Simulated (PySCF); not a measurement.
## Electronic structure of C3H9FN2Si (charge +1, doublet) in real space

Input

```
{"job": {"kind": "epr", "basis": "pcH-1"}, "charge": 1, "multiplicity": 2}
C     -1.604596    -1.224174     0.074775
C     -0.349145    -0.469988     0.536786
C     -0.459495     1.054358     0.474130
N      0.702398     1.566845    -0.147360
Si     1.814989     0.419843    -0.840072
F      3.207282     0.481283    -0.077879
N      0.810278    -0.841646    -0.185910
H     -2.463562    -0.912673     0.661600
H     -1.474317    -2.295211     0.203673
H     -1.792443    -1.022226    -0.976822
H     -0.206344    -0.752301     1.597673
H     -0.599188     1.497045     1.471092
H     -1.359851     1.338121    -0.094020
H      0.805593     2.570112    -0.147942
H      2.001511     0.432725    -2.263836
H      0.959292    -1.833169    -0.297299
```

Run with:

```sh
OMP_NUM_THREADS=1 python probes_run.py task.json out
```

Geometry: GFN2-xTB.

These are results of UKS B3LYP, pcH-1 on C F H N Si, non-relativistic, mean-field spin-orbit, GIAO (PySCF), not measurements.

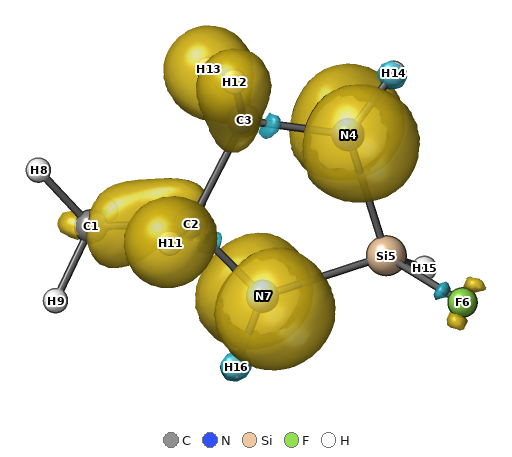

Figure 1. Isosurfaces of the spin density (α minus β) at +0.02 (yellow) and −0.02 e/Å³ (cyan), seen at a tilt.

**Describe the spin distribution.**

The unpaired spin (1 electron) lies mostly on N7 (about 0.3) and N4 (about 0.3), in electrons by Hirshfeld's partition.

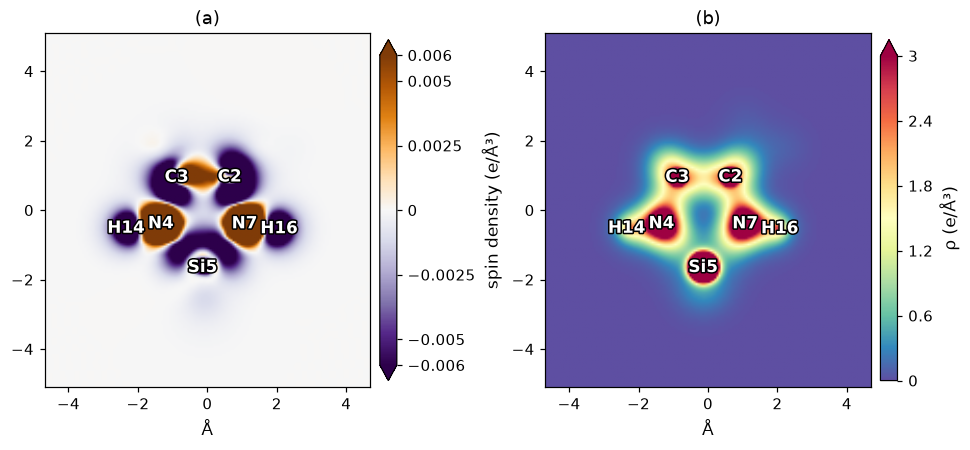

Figure 2. (a) spin density; (b) total electron density on the plane of atoms C2, N7 and Si5.

**Read the bonding off the picture.**

Atoms in the plane: C, N, Si and H.
C–N (1.41 Å): the density is about 2 e/Å³ at the midpoint.
C–C (1.53 Å): the density is about 1.7 e/Å³ at the midpoint.
Si–N (1.74 Å): ρ is about 1.1 e/Å³ halfway.
N–H (1.01 Å): the density is about 3 e/Å³ at the midpoint.

The PySCF run behind this (16 atoms in its input) needed 96 s on one thread of Arm Neoverse V1, with a peak memory of 1 GiB. The host was shared with other jobs.
